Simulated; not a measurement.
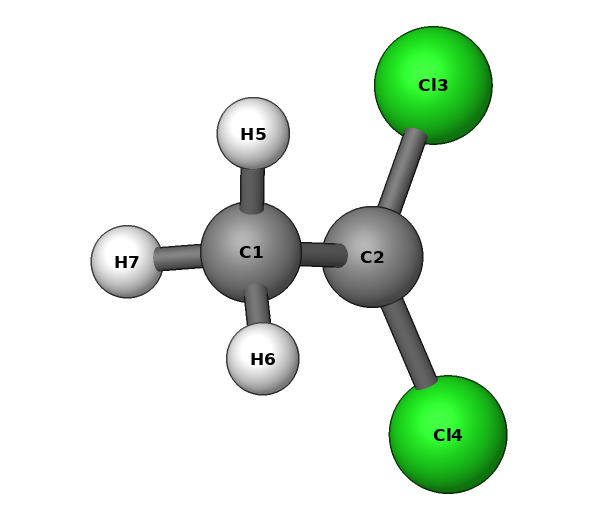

The questions are on Mulliken charges. Charge +1, singlet. The computed structure is the end point of a PBE-D4/def2-SVP optimisation. No frequency run is at hand to confirm it as a minimum. Level of theory: RKS PBE-D4/def2-SVP.

Q: Which atom carries the highest charge (most positive or least negative)?

A: Cl3, Cl4 (0.28 e).

Q: And the lowest?

A: C2 (−0.06 e).

Give the Mulliken charges atom by atom.

| atom | value (e) |
| --- | --- |
| C1 | 0.05 |
| C2 | −0.06 |
| Cl3 | 0.28 |
| Cl4 | 0.28 |
| H5 | 0.14 |
| H6 | 0.14 |
| H7 | 0.17 |

Mulliken values depend strongly on the basis set and can even reverse the polarity of a bond.

Time and hardware: the run behind this (7 atoms in its input) took 10 s of wall time on 2 threads of Arm Neoverse V2. The host was shared, and the program was a development build.
